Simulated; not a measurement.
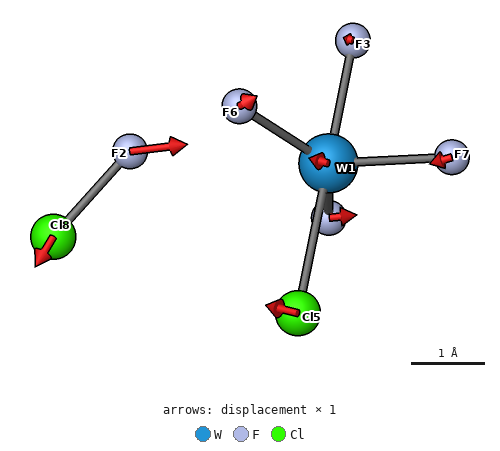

A relaxation of WCl2F5 (multiplicity 2). The starting structure is drawn; red arrows show the displacements, at their true length. The two geometries are superimposed by the best rigid fit.

A ball-and-stick model, seen at a tilt.

The run was meant to prepare an end point of a later path (reaction) calculation, from a guessed geometry; whether the relaxed structure still is that end point isn't judged here.

These are results of UKS PBE/def2-SVP, not measurements.

The input:
```yaml
crystal:
  periodic: [false, false, false]
  atoms:
    - { symbol: W, position_ang: [-0.016915, -0.00118, -0.313053] }
    - { symbol: F, position_ang: [0.513016, -0.068666, 2.683785] }
    - { symbol: F, position_ang: [1.881921, 0.008685, -0.525483] }
    - { symbol: F, position_ang: [0.079442, 1.705615, 0.385555] }
    - { symbol: Cl, position_ang: [-2.331071, -0.010421, -0.044849] }
    - { symbol: F, position_ang: [0.084605, -1.730964, 0.327422] }
    - { symbol: F, position_ang: [-0.144628, 0.016982, -2.172638] }
    - { symbol: Cl, position_ang: [-0.60637, 0.07995, 3.80926] }
magnetization:
  spin_polarized: true
  initial_magnetization: 1
basis:
  gaussian: { orbitals: def2-SVP }
hamiltonian:
  xc: pbe
relax:
  f_tol: 0.03
  max_steps: 50
output:
  orbitals: {}
```

Launched with:
```bash
dft run input.yaml --threads 4 --pin off --max-ram 5120MiB --backend cpu --events-out ev --progress --plain --runs-dir out
```

What did the optimiser do to the structure, and how much energy did it gain?

Over 12 accepted moves (13 points after the start) the energy falls by 58.7 kcal/mol. Largest force component: 2.2 eV/Å at the start, 0.0075 eV/Å at the end. The line search rejected the trial step at point 10 of the run, counted from 0. The largest move after the best rigid fit is that of F2, 0.86 Å. By element the largest moves are F 0.86 Å, Cl 0.56 Å, W 0.34 Å. Some distances before and after: W1–F2 3.044 → 1.875 Å, F2–Cl8 1.594 → 2.746 Å, W1–Cl5 2.330 → 2.287 Å, W1–F3 1.911 → 1.871 Å. New bonds form, among them: W1–F2 (3.04 → 1.88 Å). Bonds break, among them: F2–Cl8 (1.59 → 2.75 Å). Among the angles between lasting bonds that change: F4–W1–F6 137.0° → 177.3°, F4–W1–F7 111.8° → 90.2°, F6–W1–F7 111.0° → 90.3°. The run took 84 s on 4 threads of AMD EPYC 7R43 64-Core Processor (Zen 3), with other jobs on the host, peak memory 0.41 GiB.

Limits of the set-up: the start holds two separate molecules, 2.9 Å apart at their closest, whose relative position is a soft coordinate and is computed without a dispersion correction.
